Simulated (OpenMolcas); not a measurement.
## Single-point calculation, with input and output: C2H4NOSi (part 1 of 2)

System: C2H4NOSi, multiplicity 2, SMILES C[SiH]N=C=O.
Method: RASSCF/STO-3G (OpenMolcas 26.06).

The geometry comes from this level: PBE0-D4/def2-TZVP.

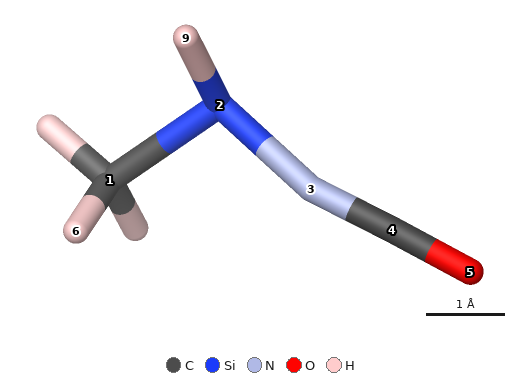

The structure (stick view, seen at a tilt; atoms are numbered from 1 in the order of the input). Bond lengths as drawn: C–H 1.09 Å, C–N 1.19 Å, C–O 1.17 Å, C–Si 1.87 Å, H–Si 1.49 Å and N–Si 1.71 Å.

Input:
```
* C2H4NOSi RASSCF

&GATEWAY
 XBAS
 C.STO-3G
 Si.STO-3G
 N.STO-3G
 O.STO-3G
 H.STO-3G
 End of Basis
 ZMAT
 C1
 Si2 1 1.865262
 N3 2 1.714895 1 109.40618
 C4 3 1.194519 2 161.06605 1 127.59318
 O5 4 1.165719 1 158.81374 2 -158.0032
 H6 1 1.094036 2 110.20008 3 58.13952
 H7 1 1.091442 6 108.48838 2 121.80719
 H8 1 1.092321 7 108.42025 6 -117.63892
 H9 2 1.490162 3 107.2829 4 -110.85458
 End of ZMAT

&SEWARD

&RASSCF
 FileOrb=$CurrDir/step2.RasOrb
 Spin=2
 Nactel=5 2 2
 Inactive=20
 Ras1=2
 Ras2=1
 Ras3=6
 OrbListing=Few
 OrbAppear=Compact
```

Hardware: 1 thread of Intel Xeon @ 2.50GHz (Skylake/Cascade Lake), 176 GiB of memory available, shared host.

Run as:
```bash
export MOLCAS_MEM=1860
pymolcas step17.inp > step17.log
```

The program's output:
```
--- Start Module: gateway ---

                                              &GATEWAY

                       available to each process: 1.9 GB of memory, 1 thread

++    Symmetry information:
      ---------------------

                    Character Table for C1

                             E
                    a        1  x, y, xy, Rz, z, xz, Ry, yz, Rx, I
--

++    Basis set information:
      ----------------------

      Basis set label: C.STO-3G.....

      Electronic valence basis set:
      ------------------
      Associated Effective Charge   6.000000 au
      Associated Actual Charge      6.000000 au
      Nuclear Model: Point charge

      Shell  nPrim  nBasis  Cartesian Spherical Contaminant
         s       6       2        X
         p       3       1        X

      Basis set label: SI.STO-3G.....

      Electronic valence basis set:
      ------------------
      Associated Effective Charge  14.000000 au
      Associated Actual Charge     14.000000 au
      Nuclear Model: Point charge

      Shell  nPrim  nBasis  Cartesian Spherical Contaminant
         s       9       3        X
         p       6       2        X

      Basis set label: N.STO-3G.....

      Electronic valence basis set:
      ------------------
      Associated Effective Charge   7.000000 au
      Associated Actual Charge      7.000000 au
      Nuclear Model: Point charge

      Shell  nPrim  nBasis  Cartesian Spherical Contaminant
         s       6       2        X
         p       3       1        X

      Basis set label: C.STO-3G.....

      Electronic valence basis set:
      ------------------
      Associated Effective Charge   6.000000 au
      Associated Actual Charge      6.000000 au
      Nuclear Model: Point charge

      Shell  nPrim  nBasis  Cartesian Spherical Contaminant
         s       6       2        X
         p       3       1        X

      Basis set label: O.STO-3G.....

      Electronic valence basis set:
      ------------------
      Associated Effective Charge   8.000000 au
      Associated Actual Charge      8.000000 au
      Nuclear Model: Point charge

      Shell  nPrim  nBasis  Cartesian Spherical Contaminant
         s       6       2        X
         p       3       1        X

      Basis set label: H.STO-3G.....

      Electronic valence basis set:
      ------------------
      Associated Effective Charge   1.000000 au
      Associated Actual Charge      1.000000 au
      Nuclear Model: Point charge

      Shell  nPrim  nBasis  Cartesian Spherical Contaminant
         s       3       1        X
--

++    Molecular structure info:
      -------------------------

                    ************************************************
                    **** Cartesian Coordinates / bohr, angstrom ****
                    ************************************************

     Center  Label                x              y              z                     x              y              z
        1      C1               0.000000       0.000000       0.000000              0.000000       0.000000       0.000000
        2      SI2              0.000000       0.000000       3.524834              0.000000       0.000000       1.865262
        3      N3               3.056568       0.000000       4.601593              1.617466       0.000000       2.435058
        4      C4               4.921975       0.580365       5.732478              2.604597       0.307116       3.033497
        5      O5               6.775738       1.099206       6.803500              3.585566       0.581675       3.600257
        6      H6               1.024175      -1.647938      -0.713882              0.541970      -0.872051      -0.377770
        7      H7               0.899951       1.701164      -0.741717              0.476234       0.900217      -0.392500
        8      H8              -1.937096      -0.075226      -0.709135             -1.025067      -0.039808      -0.375258
        9      H9              -1.256572      -2.291343       4.573937             -0.664949      -1.212527       2.420423

                    ***************************************
                    *    InterNuclear Distances / bohr    *
                    ***************************************

               1 C1            2 SI2           3 N3            4 C4            5 O5            6 H6
    1 C1       0.000000
    2 SI2      3.524834        0.000000
    3 N3       5.524243        3.240682        0.000000
    4 C4       7.577860        5.425528        2.257314        0.000000
    5 O5       9.664704        7.607137        4.459694        2.202890        0.000000
    6 H6       2.067428        4.661690        5.924575        7.855809        9.855877        0.000000
    7 H7       2.062526        4.680527        6.007988        7.703770        9.582146        3.351520
    8 H8       2.064188        4.656661        7.290142        9.432445       11.564274        3.352994
    9 H9       5.267839        2.815998        4.884076        6.911105        8.999155        5.794550

               7 H7            8 H8            9 H9
    7 H7       0.000000
    8 H8       3.347455        0.000000
    9 H9       6.989055        5.769327        0.000000

                    *******************************************
                    *    InterNuclear Distances / angstrom    *
                    *******************************************

               1 C1            2 SI2           3 N3            4 C4            5 O5            6 H6
    1 C1       0.000000
    2 SI2      1.865262        0.000000
    3 N3       2.923304        1.714895        0.000000
    4 C4       4.010031        2.871066        1.194519        0.000000
    5 O5       5.114341        4.025523        2.359969        1.165719        0.000000
    6 H6       1.094036        2.466860        3.135150        4.157115        5.215506        0.000000
    7 H7       1.091442        2.476828        3.179290        4.076659        5.070654        1.773548
    8 H8       1.092321        2.464199        3.857777        4.991435        6.119550        1.774328
    9 H9       2.787620        1.490162        2.584542        3.657199        4.762148        3.066344

               7 H7            8 H8            9 H9
    7 H7       0.000000
    8 H8       1.771397        0.000000
    9 H9       3.698449        3.052997        0.000000

                    **************************************
                    *    Valence Bond Angles / degree    *
                    **************************************
                          Atom centers                 Phi
                      6 H6       1 C1       7 H7       108.49
                      6 H6       1 C1       8 H8       108.49
                      7 H7       1 C1       8 H8       108.42
                      3 N3       4 C4       5 O5       178.27
--

            Nuclear Potential Energy            190.77744633 au

--- Stop Module: gateway /rc=_RC_ALL_IS_WELL_ ---

--- Start Module: seward ---

                                              &SEWARD

                       available to each process: 1.9 GB of memory, 1 thread

               SEWARD will generate:
                  Multipole Moment integrals up to order  2
                  Kinetic Energy integrals
                  Nuclear Attraction integrals (point charge)
                  One-Electron Hamiltonian integrals
                  Velocity integrals
                  Orbital angular momentum around (  2.4296   0.2583   3.9891 )
                  Velocity quadrupole around (  2.4296   0.2583   3.9891 )
                  Two-Electron Repulsion integrals

                   Integrals are discarded if absolute value <: 1.00E-14
                   Integral cutoff threshold is set to       <: 1.00E-16

            Nuclear Potential Energy            190.77744633 au

      Basis set specifications :
      Symmetry species         a
      Basis functions           33

--- Stop Module: seward /rc=_RC_ALL_IS_WELL_ ---
--- Module seward spent 1 second ---

--- Start Module: rasscf ---

                                              &RASSCF

                       available to each process: 1.9 GB of memory, 1 thread

      Header of the ONEINT file:
      --------------------------

      OrdInt status: non-squared

      Cartesian coordinates in angstrom:
      -----------------------------------------------------
      No.  Label        X            Y            Z
      -----------------------------------------------------
       1   C1         0.00000000   0.00000000   0.00000000
       2   SI2        0.00000000   0.00000000   1.86526200
       3   N3         1.61746637   0.00000000   2.43505793
       4   C4         2.60459689   0.30711572   3.03349666
       5   O5         3.58556598   0.58167480   3.60025741
       6   H6         0.54196985  -0.87205115  -0.37777009
       7   H7         0.47623363   0.90021721  -0.39249985
       8   H8        -1.02506681  -0.03980770  -0.37525798
       9   H9        -0.66494947  -1.21252667   2.42042330
      -----------------------------------------------------
      Nuclear repulsion energy =  190.77744633

++    Wave function specifications:
      -----------------------------

      Number of closed shell electrons          40
      Number of electrons in active shells       5
      Max number of holes in RAS1 space          2
      Max nr of electrons in RAS3 space          2
      Number of inactive orbitals               20
      Number of active orbitals                  9
      Number of secondary orbitals               4
      Spin quantum number                      0.5
      State symmetry                             1
--

++    Orbital specifications:
      -----------------------

      Symmetry species                           1
                                                 a
      Frozen orbitals                            0
      Inactive orbitals                         20
      Active orbitals                            9
      RAS1 orbitals                              2
      RAS2 orbitals                              1
      RAS3 orbitals                              6
      Secondary orbitals                         4
      Deleted orbitals                           0
      Number of basis functions                 33
--

++    CI expansion specifications:
      ----------------------------

      Number of CSFs                           288
      Number of determinants                   447
      Number of root(s) required                 1
      Root chosen for geometry opt.              1
      CI root used                               1

      highest root included in the CI            1
      max. size of the explicit Hamiltonian    200
--

++    Optimization specifications:
      ----------------------------

      RASSCF algorithm: Conventional
      Maximum number of macro iterations       200
      Maximum number of SX iterations          100
      Threshold for RASSCF energy            1.000E-08
      Threshold for max MO rotation          1.000E-01
      Threshold for max BLB element          1.000E-04
      Level shift parameter                  5.000E-01
      Make Quasi-Newton update
--

      The MO-coefficients are taken from the file:
      step2.RasOrb
      Title: RASSCF average (pseudo-natural) orbitals

      Total molecular charge    0.00

      ************************************************************************************************************************
      *                                            Wave function control section                                             *
      ************************************************************************************************************************

                                         RASSCF iterations: Energy and convergence statistics
                                         ----------------------------------------------------

          iter iter root      energy       change     param      element    value   shift minimum  type update hh:mm:ss
 Nr of preliminary CI iterations:   3
        1   1   11    1  -490.35490172    0.00E+00   2.53E-01*  16  25 1  2.52E-03*  0.31   0.00    SX    NO    0:00:00
        2   2   11    1  -490.35511800   -2.16E-04*  2.38E-01*  22  24 1  1.65E-03*  0.31   0.00    SX    NO    0:00:00
        3   1    9    1  -490.35520148   -8.35E-05* -1.48E-01*  11  26 1 -7.96E-04*  0.31   0.00    SX    NO    0:00:00
        4   4    9    1  -490.35525413   -5.27E-05*  1.32E-01*  22  24 1  1.63E-03*  0.31   0.00    SX    NO    0:00:00
        5   3    9    1  -490.35528745   -3.33E-05*  2.62E-01*  22  24 1  1.58E-03*  0.31   2.50    QN   YES    0:00:00
        6   4    8    1  -490.35534187   -5.44E-05*  1.67E-01*  22  24 1  1.53E-03*  0.31   1.71    QN   YES    0:00:00
        7   4    9    1  -490.35537014   -2.83E-05*  1.51E-01*  22  24 1  1.56E-03*  0.31   2.50    LS   YES    0:00:00
        8   4    9    1  -490.35538341   -1.33E-05*  1.41E-01*  22  24 1  1.59E-03*  0.31   2.50    LS   YES    0:00:00
        9   4    9    1  -490.35538874   -5.32E-06*  1.32E-01*  22  24 1  1.61E-03*  0.31   2.50    QN   YES    0:00:00
       10   5   11    1  -490.35541934   -3.06E-05*  3.08E-01*  22  24 1  1.67E-03*  0.31   2.50    QN   YES    0:00:00
       11   5   12    1  -490.35549756   -7.82E-05*  3.14E-01*  10  33 1 -2.33E-03*  0.31   2.50    QN   YES    0:00:00
       12   4   12    1  -490.35556999   -7.24E-05*  2.87E-01*  21  32 1  3.93E-03*  0.31   2.50    QN   YES    0:00:00
       13   4   12    1  -490.35563505   -6.51E-05*  3.07E-01*  21  32 1  5.68E-03*  0.31   1.78    QN   YES    0:00:00
       14   5   12    1  -490.35569439   -5.93E-05*  1.02E-01*  21  32 1  7.31E-03*  0.31   1.25    QN   YES    0:00:00
       15   4   12    1  -490.35573063   -3.62E-05*  1.59E-01*  21  32 1  6.66E-03*  0.30   1.21    QN   YES    0:00:00
       16   4   12    1  -490.35576951   -3.89E-05*  9.51E-02   21  32 1  4.10E-03*  0.30   1.32    QN   YES    0:00:00
       17   4   12    1  -490.35579215   -2.26E-05*  4.84E-02   10  33 1 -5.39E-03*  0.30   1.17    QN   YES    0:00:00
       18   3   12    1  -490.35580118   -9.02E-06*  7.46E-02   10  33 1 -4.79E-03*  0.30   1.49    QN   YES    0:00:00
       19   4   12    1  -490.35580633   -5.16E-06*  2.53E-02   10  33 1 -6.89E-03*  0.30   0.78    QN   YES    0:00:00
       20   4   12    1  -490.35580647   -1.38E-07* -1.27E-01*  10  33 1 -5.19E-03*  0.30   0.50    SX   YES    0:00:00
       21   5   12    1  -490.35587348   -6.70E-05* -2.69E-01*  10  33 1 -2.11E-03*  0.30   2.17    QN   YES    0:00:00
       22   4   11    1  -490.35593658   -6.31E-05* -2.04E-01*  21  25 1  1.29E-03*  0.30   2.45    LS   YES    0:00:00
       23   3   11    1  -490.35595451   -1.79E-05*  4.81E-02   10  33 1  3.55E-03*  0.30   1.17    QN   YES    0:00:00
       24   4   11    1  -490.35597548   -2.10E-05*  1.02E-01*  10  33 1  3.61E-03*  0.30   2.50    QN   YES    0:00:00
       25   5   11    1  -490.35602205   -4.66E-05* -5.82E-02   19  32 1 -1.10E-03*  0.31   1.46    QN   YES    0:00:00
       26   4   11    1  -490.35604571   -2.37E-05* -4.15E-02   21  33 1  1.16E-03*  0.31   1.84    QN   YES    0:00:00
       27   4   10    1  -490.35606057   -1.49E-05* -2.95E-02   21  33 1  7.59E-04*  0.31   1.38    QN   YES    0:00:00
       28   4   10    1  -490.35606462   -4.05E-06*  2.70E-02   21  27 1  4.15E-04*  0.31   1.59    QN   YES    0:00:00
       29   4   10    1  -490.35606667   -2.05E-06*  2.70E-02   21  27 1  3.65E-04*  0.31   1.62    QN   YES    0:00:00
       30   4    9    1  -490.35606784   -1.17E-06*  1.07E-02   21  32 1 -4.15E-04*  0.31   2.50    QN   YES    0:00:00
       31   4    9    1  -490.35606859   -7.53E-07*  1.03E-02   21  32 1 -3.84E-04*  0.31   2.01    QN   YES    0:00:00
       32   4    9    1  -490.35606899   -3.96E-07*  7.24E-03   10  33 1 -5.16E-04*  0.31   2.50    QN   YES    0:00:00
       33   4    9    1  -490.35606914   -1.58E-07*  7.42E-03   10  33 1 -5.55E-04*  0.31   1.62    SX   YES    0:00:00
       34   3    9    1  -490.35606982   -6.77E-07*  3.98E-03   21  27 1  2.69E-04*  0.31   1.96    QN   YES    0:00:00
       35   4    9    1  -490.35607076   -9.35E-07*  5.84E-03   21  27 1  2.04E-04*  0.31   2.50    LS   YES    0:00:00
       36   4   10    1  -490.35607048    2.71E-07*  2.68E-03   10  33 1  8.25E-04*  0.31   0.34    LS   YES    0:00:00
       37   4    9    1  -490.35607085   -3.67E-07*  5.66E-03   10  33 1  7.60E-04*  0.31   1.41    QN   YES    0:00:00
       38   3    9    1  -490.35607129   -4.40E-07* -2.57E-03   21  32 1  1.94E-04*  0.31   1.28    QN   YES    0:00:00
       39   4    9    1  -490.35607171   -4.20E-07* -5.84E-03   10  33 1 -2.23E-04*  0.31   1.63    QN   YES    0:00:00
       40   4    8    1  -490.35607189   -1.76E-07* -8.53E-03   21  27 1  4.83E-05   0.31   2.50    LS   YES    0:00:00
       41   4    9    1  -490.35607143    4.61E-07* -5.71E-03   14  33 1  2.07E-04*  0.31   0.03    LS   YES    0:00:00
       42   4    8    1  -490.35607183   -4.03E-07* -5.00E-03   10  33 1  4.34E-04*  0.31   1.67    QN   YES    0:00:00
       43   4    8    1  -490.35607164    1.94E-07* -2.38E-03   10  33 1 -2.56E-04*  0.31   0.31    LS   YES    0:00:00
       44   4    8    1  -490.35607191   -2.72E-07* -3.07E-03   10  33 1 -2.80E-04*  0.31   1.40    QN   YES    0:00:00
```

Time and hardware: the OpenMolcas run behind this (9 atoms in its input) took 11 s on one thread of Intel Xeon Platinum 8259CL (Skylake/Cascade Lake). The machine was shared, so the time is rough.
